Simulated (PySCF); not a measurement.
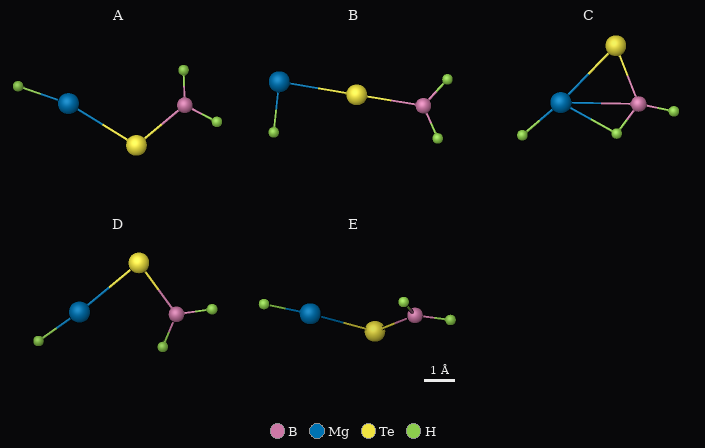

5 geometries from one relaxation of MgBH₃Te, in shuffled order. A ball-and-stick model, seen at a tilt.

It is one of the separated reactants of a reaction.

Method: PySCF 2.14.0, RKS PBE-D4/def2-SVP, density fitting. 

### Put them in the order of the run, from the start to the converged end.

B, A, E, D, C. They are steps 0, 11, 16, 18, 31, at +2.183 eV, +0.340 eV, +0.180 eV, +0.140 eV relative to the last. Over 31 geometry steps the energy falls by 2.183 eV. The atom that moves furthest after the best rigid fit is an H atom (2.87 Å). Largest moves by element: H 2.87 Å, Te 1.85 Å, Mg 1.72 Å, B 0.67 Å. Some distances before and after: H–Mg 5.660 → 2.159 Å, B–Mg 4.918 → 2.620 Å, B–Te 2.273 → 2.126 Å, B–H 1.202 → 1.243 Å. Bond angles that change, for instance: B–Te–Mg 179.7° → 65.1°, Te–Mg–H 86.4° → 174.4°. Cost: 2.4 min on 2 threads of Intel Xeon @ 2.60GHz, on a shared host.
